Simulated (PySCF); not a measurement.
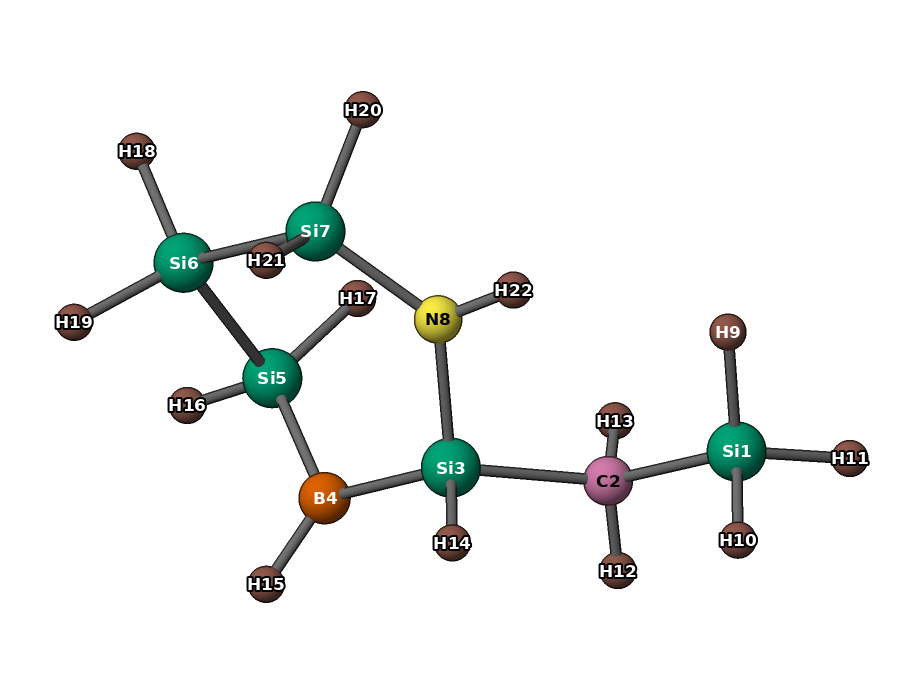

The questions are on isotropic NMR shieldings of the Si atoms. Computed geometry: GFN2-xTB optimisation. No frequency run is at hand to confirm it as a minimum. Level of theory: GIAO PBE0/pcSseg-1 NMR shielding, non-relativistic, gas phase (PySCF 2.14.0).

> Which Si atom is the most shielded (lowest chemical shift)?

Si6 (475.5 ppm).

> Which Si atom is the least shielded (highest chemical shift)?

Si3 (376.4 ppm).

> How wide is the range of Si shifts?

99.1 ppm.

Give the isotropic NMR shieldings of the Si atoms atom by atom.

```csv
atom,σ (ppm)
Si1,424.2
Si3,376.4
Si5,434.1
Si6,475.5
Si7,401.9
```

The geometry is semi-empirical. Around B, Si such bond lengths and angles can be off by a tenth of an ångström or more and by several degrees, and values that hang on the shape move with them.

Time and hardware: the PBE0/pcSseg-1 NMR shielding run behind this (22 atoms in its input) took 3.2 min of wall time on one thread of Intel Xeon at 2.5 GHz, with a peak memory of 1.1 GiB. The host was shared with other jobs.
